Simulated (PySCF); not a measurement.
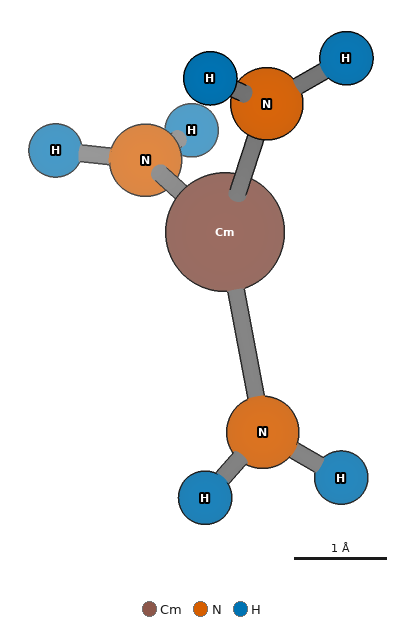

*The input geometry (ball-and-stick view, seen at an oblique angle). Sticks mark near contacts.*

# Single-point calculation, with input and output: CmN$_{3}$H$_{6}$

System: CmN$_{3}$H$_{6}$ (Cm(NH2)3), multiplicity 11.
Method: UKS PBE0, Cm Stuttgart RSC 1997 with ECP60, N def2-SVP, H def2-SVP; non-relativistic Hamiltonian with a scalar-relativistic core potential; density fitting (PySCF 2.14.0).

The input
```python
mol = gto.M(atom='''
Cm     0.00000     0.00000    -0.00000
N      2.24564    -0.00001    -0.00000
H      2.86630    -0.00002     0.80983
H      2.86630    -0.00002    -0.80983
N     -1.12281     1.94479    -0.00000
H     -1.43314     2.48230     0.80983
H     -1.43314     2.48230    -0.80983
N     -1.12283    -1.94478     0.00000
H     -1.43316    -2.48228     0.80983
H     -1.43316    -2.48228    -0.80983''',
    basis={'Cm': 'Stuttgart RSC 1997', 'N': 'def2-SVP', 'H': 'def2-SVP'},
    ecp={'Cm': 'Stuttgart RSC 1997'},
    charge=0, spin=10)
mf = dft.UKS(mol, xc='PBE0')
mf.grids.atom_grid = (50, 194)  # f atoms: at least (60, 302), unpruned
mf = mf.density_fit()  # Cm AutoAux, N def2-universal-JKFIT, H def2-universal-JKFIT
mf.conv_tol = 1e-08; mf.max_cycle = 76
mf.kernel(dm0)
```

The script is an equivalent of the set-up of the self-consistent field. The run itself was carried out by a driver, which started from the orbitals of the step before it where there was one and computed the further properties.

Run as:
```bash
OMP_NUM_THREADS=4 python <driver script>
```

Output
```
RuntimeError: Electron number 63 and spin 10 are not consistent
Note mol.spin = 2S = Nalpha - Nbeta, not 2S+1
```

What the run reported

- outcome: refused by the program
- hardware: 4 threads of Arm Neoverse N1, 54 GiB of memory available, shared host

What went wrong

Some settings of this run were drawn to be unusual or wrong. The program refused the input: “Electron number 63 and spin 10 are not consistent Note mol.spin = 2S = Nalpha - Nbeta, not 2S+1”
